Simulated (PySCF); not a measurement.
NMR shielding calculation of CH7NOSi

CH7NOSi, SMILES CN[SiH2]O, computed with GIAO PBE0/pcSseg-1 NMR shielding, non-relativistic, gas phase (PySCF 2.14.0).

The geometry comes from this level: GFN2-xTB. It belongs to a series of runs on one base structure; here: PBE0/pcSseg-1; level_shift 0.1. Figures and captions count atoms from 1; the log counts them from 0 in places.

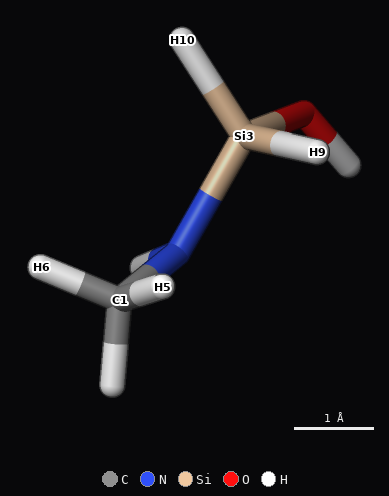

*The structure as given in the input (stick view, seen at a tilt; atoms are numbered from 1 in the order of the input).*

Bond lengths as drawn: C–H 1.09 to 1.10 Å, C–N 1.44 Å, H–N 1.01 Å, H–O 0.95 Å, H–Si 1.46 Å, N–Si 1.72 Å and O–Si 1.63 Å.

## Input
```
{"job": {"kind": "nmr", "xc": "PBE0", "basis": "pcSseg-1", "pop": false, "scf": {"level_shift": 0.1}}, "charge": 0, "multiplicity": 1}
C     -1.610987    -0.348759    -0.057569
N     -0.237331    -0.108808    -0.425927
Si     0.978134     0.336515     0.709909
O      2.395576     0.435620    -0.080010
H     -1.629898    -0.846020     0.909334
H     -2.196497     0.574524     0.022681
H     -2.091210    -0.997150    -0.793669
H     -0.173818     0.303081    -1.346564
H      0.961523    -0.730339     1.712369
H      0.908597     1.672988     1.296773
H      2.701334    -0.288982    -0.618499
```

The first line tells a small driver script what to run in PySCF; the rest is the geometry in Å.

Run as:
```bash
OMP_NUM_THREADS=1 python <driver script> task.json out
```

## Output
```
final grid: 82944 points
cycle   1  E = -461.3908960196  dE =  3.274e-01  |g| = 7.296e-01  |ddm| = 2.796e+00
cycle   2  E = -461.3568762452  dE =  3.402e-02  |g| = 8.763e-01  |ddm| = 1.042e+00
cycle   3  E = -461.4884121668  dE = -1.315e-01  |g| = 7.368e-02  |ddm| = 4.748e-01
cycle   4  E = -461.4894905791  dE = -1.078e-03  |g| = 2.839e-02  |ddm| = 8.585e-02
cycle   5  E = -461.4896498903  dE = -1.593e-04  |g| = 5.851e-03  |ddm| = 2.274e-02
cycle   6  E = -461.4896557523  dE = -5.862e-06  |g| = 1.707e-03  |ddm| = 4.480e-03
cycle   7  E = -461.4896563593  dE = -6.070e-07  |g| = 4.069e-04  |ddm| = 1.310e-03
cycle   8  E = -461.4896563964  dE = -3.715e-08  |g| = 4.349e-05  |ddm| = 4.260e-04
cycle   9  E = -461.4896563976  dE = -1.155e-09  |g| = 1.526e-05  |ddm| = 1.202e-04
cycle  10  E = -461.4896563977  dE = -1.276e-10  |g| = 3.889e-06  |ddm| = 4.023e-05
level shift removed, Fock matrix diagonalised once more
converged SCF energy = -461.4896563977

GIAO shielding tensors (ppm)
atom      isotropic    diamagn.    paramagn.     s11        s22        s33       span
  0 C      158.467     242.752     -84.284    133.199    155.447    186.756     53.557
  1 N      239.401     323.852     -84.451    200.837    245.951    271.415     70.578
  2 Si     376.309     879.641    -503.331    354.364    359.858    414.706     60.342
  3 O      307.391     387.650     -80.259    278.930    308.255    334.987     56.057
  4 H       29.161      29.425      -0.264     25.356     27.415     34.712      9.357
  5 H       28.930      28.518       0.412     23.477     27.116     36.196     12.719
  6 H       28.863      28.282       0.580     23.778     26.931     35.879     12.101
  7 H       31.712      34.057      -2.345     22.786     31.272     41.079     18.293
  8 H       26.763      30.238      -3.475     23.649     24.994     31.644      7.995
  9 H       26.762      29.539      -2.777     23.341     24.878     32.068      8.728
 10 H       30.411      32.024      -1.613     22.586     25.596     43.051     20.465
```

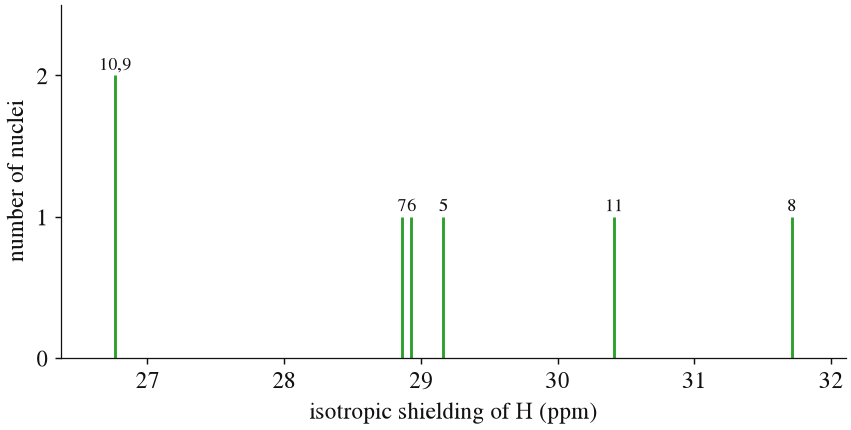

*Isotropic shieldings of the hydrogen nuclei in this fixed geometry, labelled by atom number; shielding grows to the right, so chemical shift grows to the left.*

The least shielded is H10 (26.8 ppm), the most shielded H8 (31.7 ppm).

## Results in brief

| quantity | value |
| --- | --- |
| outcome | converged |
| total energy | −461.489656 hartree |
| HOMO | −6.80 eV |
| LUMO | 0.92 eV |
| dipole moment | 1.85 D |
| isotropic shielding, C | 158.5 ppm |
| isotropic shielding, N | 239.4 ppm |
| isotropic shielding, Si | 376.3 ppm |
| isotropic shielding, O | 307.4 ppm |
| isotropic shielding, H | 26.8 to 31.7 ppm |
| hardware | 1 CPU thread, shared host |
| wall time | 9.5 s |
| peak memory | 0.52 GiB |

## Notes

Settings chosen away from the usual ones: PBE0/pcSseg-1; level_shift 0.1.

Hardware used: one thread of Arm Neoverse N1. The machine was shared with other jobs.
